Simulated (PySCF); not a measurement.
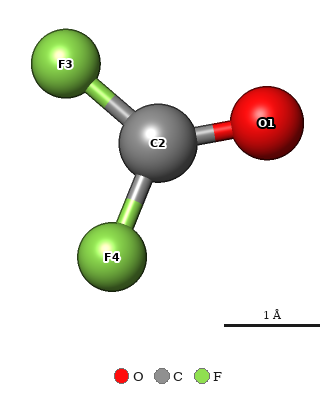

*The structure as given in the input (ball-and-stick view, seen at a tilt; atoms are numbered from 1 in the order of the input).*

Bond lengths as drawn: C–F 1.29 to 1.31 Å and C–O 1.17 Å.

## Geometry relaxation of CF2O (charge +1) (part 1 of 2)

- system: CF2O, charge +1, multiplicity 2
- method: HF/3-21G, UHF (PySCF 2.14.0)

The atoms were displaced at random from an optimised geometry. The geometry is that of the parent species in another charge or spin state. Figures and captions count atoms from 1; the log counts them from 0 in places.

## The input (job.py)
```python
from pyscf import gto, symm
from pyscf.hessian import thermo
from pyscf.geomopt.geometric_solver import kernel as optimise

mol = gto.M(
    atom=[
    ('O', (-1.227645, -0.156869, 0.135397)),
    ('C', (-0.072871, -0.042851, 0.023331)),
    ('F', (0.850101, -0.855744, 0.421762)),
    ('F', (0.477693, 0.990324, -0.571552)),
],
    spin=1,
    basis='3-21g',
    charge=1,
    max_memory=1860,
    verbose=3,
)

calc0 = mol.UHF()
calc0.conv_tol = 1e-10
calc0 = calc0.newton()
converged, mol_eq = optimise(calc0, maxsteps=80)
print('converged:', converged)
print(mol_eq.tostring())

calc0.reset(mol_eq)
mol = mol_eq
calc0.kernel()
e_tot = calc0.e_tot
print(f'total energy: {e_tot:.8f} hartree')
hess = calc0.Hessian().kernel()
modes = thermo.harmonic_analysis(mol, hess)
thermo.dump_normal_mode(mol, modes)
symm.geom.TOLERANCE = 1e-3  # for the symmetry number
th = thermo.thermo(calc0, modes['freq_au'], 298.15, 101325)
thermo.dump_thermo(mol, th)
```

Hardware: 1 thread of Arm Neoverse V2, 24 GiB of memory available, shared host.

Launch command:
```bash
OMP_NUM_THREADS=1 python job.py
```

## Output
```
#|     Arguments passed to driver run_optimizer():      |#
customengine              <pyscf.geomopt.geometric_solver.PySCFEngine object>
maxiter                   80
----------------------------------------------------------
Custom engine selected.
Bonds will be generated from interatomic distances less than 1.20 times sum of covalent radii
12 internal coordinates being used (instead of 12 Cartesians)
Internal coordinate system (atoms numbered from 1):
Distance 1-2
Distance 2-3
Distance 2-4
Angle 1-2-4
Angle 3-2-4
Out-of-Plane 2-1-3-4
Translation-X 1-4
Translation-Y 1-4
Translation-Z 1-4
Rotation-A 1-4
Rotation-B 1-4
Rotation-C 1-4
<class 'geometric.internal.Distance'> : 3
<class 'geometric.internal.Angle'> : 2
<class 'geometric.internal.OutOfPlane'> : 1
<class 'geometric.internal.TranslationX'> : 1
<class 'geometric.internal.TranslationY'> : 1
<class 'geometric.internal.TranslationZ'> : 1
<class 'geometric.internal.RotationA'> : 1
<class 'geometric.internal.RotationB'> : 1
<class 'geometric.internal.RotationC'> : 1
> ===== Optimization Info: ====
> Job type: Energy minimization
> Maximum number of optimization cycles: 80
> Initial / maximum trust radius (Angstrom): 0.100 / 0.300
> Convergence Criteria:
> Will converge when all 5 criteria are reached:
>  |Delta-E| < 1.00e-06
>  RMS-Grad  < 3.00e-04
>  Max-Grad  < 4.50e-04
>  RMS-Disp  < 1.20e-03
>  Max-Disp  < 1.80e-03
> === End Optimization Info ===

Geometry optimization cycle 1
Cartesian coordinates (Angstrom)
 Atom        New coordinates             dX        dY        dZ
   O  -1.227645  -0.156869   0.135397    0.000000  0.000000  0.000000
   C  -0.072871  -0.042851   0.023331    0.000000  0.000000  0.000000
   F   0.850101  -0.855744   0.421762    0.000000  0.000000  0.000000
   F   0.477693   0.990324  -0.571552   -0.000000  0.000000  0.000000

WARN: Mole.unit (angstrom) is changed to Bohr

WARN: HOMO -0.471268594913728 >= LUMO -0.471268594913728

converged SCF energy = -309.449074384348  <S^2> = 0.76509269  2S+1 = 2.0150362
--------------- SecondOrderUHF_Scanner gradients ---------------
         x                y                z
0 O     0.1609151597     0.0218086174    -0.0194311596
1 C    -0.2278513119    -0.0421265102     0.0349069470
2 F     0.0346598058     0.0022098898    -0.0034273537
3 F     0.0322763464     0.0181080030    -0.0120484337
----------------------------------------------
cycle 1: E = -309.449074384  dE = -309.449  norm(grad) = 0.290498
Step    0 : Gradient = 1.452e-01/2.343e-01 (rms/max) Energy = -309.4490743843
Hessian Eigenvalues: 4.50000e-02 5.00000e-02 5.00000e-02 ... 6.36603e-01 6.92232e-01 1.24080e+00

Geometry optimization cycle 2
Cartesian coordinates (Angstrom)
 Atom        New coordinates             dX        dY        dZ
   O  -1.193308  -0.226493   0.175037    0.034337 -0.069624  0.039640
   C   0.001554   0.011583  -0.018296    0.074425  0.054434 -0.041627
   F   0.749415  -0.907242   0.457264   -0.100686 -0.051498  0.035502
   F   0.469617   1.057011  -0.605067   -0.008076  0.066687 -0.033515
converged SCF energy = -309.465068693808  <S^2> = 0.76323113  2S+1 = 2.0131877
--------------- SecondOrderUHF_Scanner gradients ---------------
         x                y                z
0 O     0.0639822470    -0.0088233818     0.0026175434
1 C    -0.0580830303    -0.0079066345     0.0040344509
2 F    -0.0183271193    -0.0134882841     0.0093035361
3 F     0.0124279027     0.0302183004    -0.0159555304
----------------------------------------------
cycle 2: E = -309.465068694  dE = -0.0159943  norm(grad) = 0.097762
Step    1 : Displace = 9.685e-02/1.185e-01 (rms/max) Trust = 1.000e-01 (=) Grad = 4.888e-02/6.464e-02 (rms/max) E (change) = -309.4650686938 (-1.599e-02) Quality = 0.764
Hessian Eigenvalues: 4.51014e-02 5.00000e-02 5.00000e-02 ... 5.66578e-01 7.08088e-01 9.02405e-01

Geometry optimization cycle 3
Cartesian coordinates (Angstrom)
 Atom        New coordinates             dX        dY        dZ
   O  -1.267609  -0.149331   0.119598   -0.074301  0.077162 -0.055439
   C   0.017923  -0.014735   0.037761    0.016369 -0.026319  0.056057
   F   0.845967  -0.887976   0.428909    0.096552  0.019266 -0.028354
   F   0.430997   0.986902  -0.577331   -0.038620 -0.070109  0.027736
converged SCF energy = -309.470477929107  <S^2> = 0.76130277  2S+1 = 2.011271
--------------- SecondOrderUHF_Scanner gradients ---------------
         x                y                z
0 O    -0.0122926552     0.0070425843    -0.0105046150
1 C     0.0158411884     0.0199281906     0.0089648027
2 F     0.0109478008    -0.0053770980    -0.0046932897
3 F    -0.0144963340    -0.0215936768     0.0062331020
----------------------------------------------
cycle 3: E = -309.470477929  dE = -0.00540924  norm(grad) = 0.0438814
Step    2 : Displace = 9.528e-02/1.201e-01 (rms/max) Trust = 1.414e-01 (+) Grad = 2.194e-02/2.699e-02 (rms/max) E (change) = -309.4704779291 (-5.409e-03) Quality = 0.474
Hessian Eigenvalues: 4.82233e-02 5.00000e-02 5.00000e-02 ... 5.93847e-01 7.92520e-01 9.21054e-01

Geometry optimization cycle 4
Cartesian coordinates (Angstrom)
 Atom        New coordinates             dX        dY        dZ
   O  -1.255555  -0.151064   0.174746    0.012054 -0.001733  0.055148
   C   0.006782  -0.063468  -0.074676   -0.011141 -0.048733 -0.112437
   F   0.823450  -0.862556   0.460257   -0.022517  0.025420  0.031347
   F   0.452601   1.011948  -0.551390    0.021604  0.025046  0.025941
converged SCF energy = -309.466852641291  <S^2> = 0.76254847  2S+1 = 2.0125093
--------------- SecondOrderUHF_Scanner gradients ---------------
         x                y                z
0 O    -0.0032573383     0.0106797330     0.0138551465
1 C     0.0042023329    -0.0224236085    -0.0455042778
2 F     0.0016648401     0.0118498496     0.0126802286
3 F    -0.0026098347    -0.0001059741     0.0189689027
----------------------------------------------
cycle 4: E = -309.466852641  dE = 0.00362529  norm(grad) = 0.0598195
Step    3 : Displace = 7.440e-02/1.230e-01 (rms/max) Trust = 1.414e-01 (=) Grad = 2.991e-02/5.090e-02 (rms/max) E (change) = -309.4668526413 (+3.625e-03) Quality = -1.127
Rejecting step - quality is lower than -1.0
Hessian Eigenvalues: 4.82233e-02 5.00000e-02 5.00000e-02 ... 5.93847e-01 7.92520e-01 9.21054e-01

Geometry optimization cycle 5
Cartesian coordinates (Angstrom)
 Atom        New coordinates             dX        dY        dZ
   O  -1.261206  -0.160364   0.150264   -0.005651 -0.009301 -0.024482
   C   0.008956  -0.034212  -0.014697    0.002174  0.029256  0.059978
   F   0.828805  -0.877068   0.443844    0.005355 -0.014512 -0.016412
   F   0.450722   1.006504  -0.570474   -0.001879 -0.005444 -0.019084
converged SCF energy = -309.472194366076  <S^2> = 0.76144252  2S+1 = 2.01141
--------------- SecondOrderUHF_Scanner gradients ---------------
         x                y                z
0 O    -0.0055653905     0.0056210868     0.0022329085
1 C     0.0023789319    -0.0071820788    -0.0112282633
2 F     0.0050506431     0.0025260428     0.0034282114
3 F    -0.0018641846    -0.0009650507     0.0055671434
----------------------------------------------
cycle 5: E = -309.472194366  dE = -0.00534172  norm(grad) = 0.0181635
Step    4 : Displace = 3.793e-02/5.666e-02 (rms/max) Trust = 3.720e-02 (x) Grad = 9.082e-03/1.354e-02 (rms/max) E (change) = -309.4721943661 (-1.716e-03) Quality = 0.632
Hessian Eigenvalues: 5.00000e-02 5.00000e-02 5.00000e-02 ... 5.47342e-01 6.68900e-01 8.86342e-01

Geometry optimization cycle 6
Cartesian coordinates (Angstrom)
 Atom        New coordinates             dX        dY        dZ
   O  -1.244538  -0.197514   0.152965    0.016668 -0.037150  0.002700
   C   0.006840  -0.002022   0.010791   -0.002116  0.032191  0.025488
   F   0.796732  -0.886076   0.436606   -0.032074 -0.009009 -0.007239
   F   0.468244   1.020472  -0.591423    0.017521  0.013968 -0.020950
converged SCF energy = -309.472080626092  <S^2> = 0.76178578  2S+1 = 2.0117513
--------------- SecondOrderUHF_Scanner gradients ---------------
         x                y                z
0 O     0.0084980708    -0.0063030011     0.0001123699
1 C    -0.0094343429    -0.0045163144     0.0121414834
2 F    -0.0070499401    -0.0004331096    -0.0024623396
3 F     0.0079862123     0.0112524250    -0.0097915136
----------------------------------------------
cycle 6: E = -309.472080626  dE = 0.00011374  norm(grad) = 0.0266646
Step    5 : Displace = 3.691e-02/4.111e-02 (rms/max) Trust = 3.720e-02 (=) Grad = 1.333e-02/1.692e-02 (rms/max) E (change) = -309.4720806261 (+1.137e-04) Quality = -0.082
Hessian Eigenvalues: 5.00000e-02 5.00000e-02 5.00000e-02 ... 5.90544e-01 7.45463e-01 9.05020e-01

Geometry optimization cycle 7
Cartesian coordinates (Angstrom)
 Atom        New coordinates             dX        dY        dZ
   O  -1.254338  -0.177649   0.148387   -0.009801  0.019865 -0.004578
   C   0.008687  -0.015441   0.003144    0.001846 -0.013419 -0.007647
   F   0.815312  -0.881991   0.438250    0.018580  0.004086  0.001644
   F   0.457617   1.009941  -0.580843   -0.010626 -0.010531  0.010580
converged SCF energy = -309.472776961133  <S^2> = 0.76145246  2S+1 = 2.0114199
--------------- SecondOrderUHF_Scanner gradients ---------------
         x                y                z
0 O     0.0000349636    -0.0003036760    -0.0001064409
1 C    -0.0014275286    -0.0007864458     0.0013185226
2 F     0.0002567190     0.0001772110    -0.0003834155
3 F     0.0011358460     0.0009129107    -0.0008286662
----------------------------------------------
cycle 7: E = -309.472776961  dE = -0.000696335  norm(grad) = 0.00274848
Step    6 : Displace = 1.906e-02/2.233e-02 (rms/max) Trust = 1.846e-02 (-) Grad = 1.374e-03/2.096e-03 (rms/max) E (change) = -309.4727769611 (-6.963e-04) Quality = 0.928
Hessian Eigenvalues: 5.00000e-02 5.00000e-02 5.00000e-02 ... 6.09846e-01 7.69641e-01 9.01317e-01

Geometry optimization cycle 8
Cartesian coordinates (Angstrom)
 Atom        New coordinates             dX        dY        dZ
   O  -1.253400  -0.176761   0.148457    0.000938  0.000889  0.000070
   C   0.009821  -0.015829   0.001756    0.001135 -0.000389 -0.001388
   F   0.814937  -0.882657   0.439126   -0.000375 -0.000666  0.000876
   F   0.455920   1.010107  -0.580400   -0.001697  0.000166  0.000443
converged SCF energy = -309.472782186684  <S^2> = 0.76143592  2S+1 = 2.0114034
--------------- SecondOrderUHF_Scanner gradients ---------------
         x                y                z
0 O     0.0000898115    -0.0000146237     0.0000205364
1 C     0.0000725370     0.0001676200    -0.0001457266
2 F    -0.0000636022    -0.0000300906     0.0000365315
3 F    -0.0000987463    -0.0001229056     0.0000886587
----------------------------------------------
cycle 8: E = -309.472782187  dE = -5.22555e-06  norm(grad) = 0.000319841
Step    7 : Displace = 1.540e-03/1.835e-03 (rms/max) Trust = 2.610e-02 (+) Grad = 1.599e-04/2.337e-04 (rms/max) E (change) = -309.4727821867 (-5.226e-06) Quality = 0.910
Hessian Eigenvalues: 5.00000e-02 5.00000e-02 5.00000e-02 ... 6.18759e-01 7.66313e-01 9.05364e-01

Geometry optimization cycle 9
Cartesian coordinates (Angstrom)
 Atom        New coordinates             dX        dY        dZ
   O  -1.253566  -0.176698   0.148391   -0.000165  0.000062 -0.000066
   C   0.009742  -0.015902   0.001905   -0.000079 -0.000073  0.000149
   F   0.815109  -0.882604   0.439052    0.000172  0.000052 -0.000074
   F   0.455992   1.010065  -0.580410    0.000072 -0.000042 -0.000009
converged SCF energy = -309.472782257877  <S^2> = 0.76143762  2S+1 = 2.0114051
--------------- SecondOrderUHF_Scanner gradients ---------------
         x                y                z
0 O     0.0000097565     0.0000005173    -0.0000037387
1 C    -0.0000163706     0.0000192871    -0.0000008412
2 F     0.0000101407    -0.0000118808     0.0000030985
3 F    -0.0000035266    -0.0000079236     0.0000014814
----------------------------------------------
cycle 9: E = -309.472782258  dE = -7.11926e-08  norm(grad) = 3.28806e-05
```

Cost: the PySCF run behind this (4 atoms in its input) took 3.6 s (wall time) on one thread of Arm Neoverse V2. The machine was shared with other jobs.
